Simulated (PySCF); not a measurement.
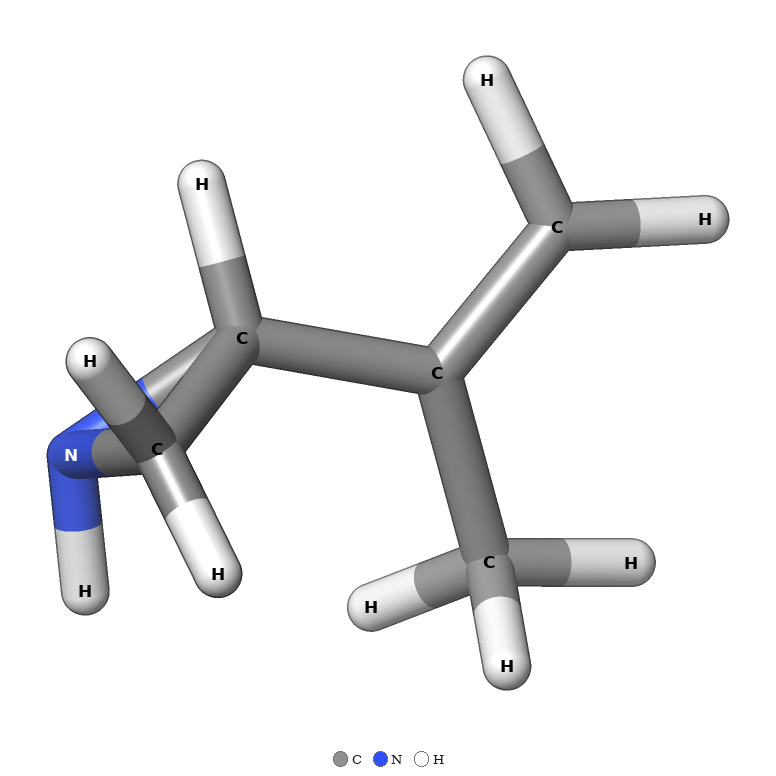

Geometry: a frame of a GFN2-xTB molecular-dynamics simulation, not a minimum. Properties computed with PBE0/pcSseg-1, gas phase (PySCF 2.14.0).

Question: Estimate the HOMO energy (Kohn–Sham orbital).

Answer: −6.57 eV.

Question: What is the LUMO energy (Kohn–Sham orbital)?

Answer: 0.22 eV.

Question: Estimate the dipole moment.

Answer: 1.66 D.

Run time: the PBE0/pcSseg-1 NMR shielding run behind this (15 atoms in its input) took 39 s on one thread (processor not recorded).
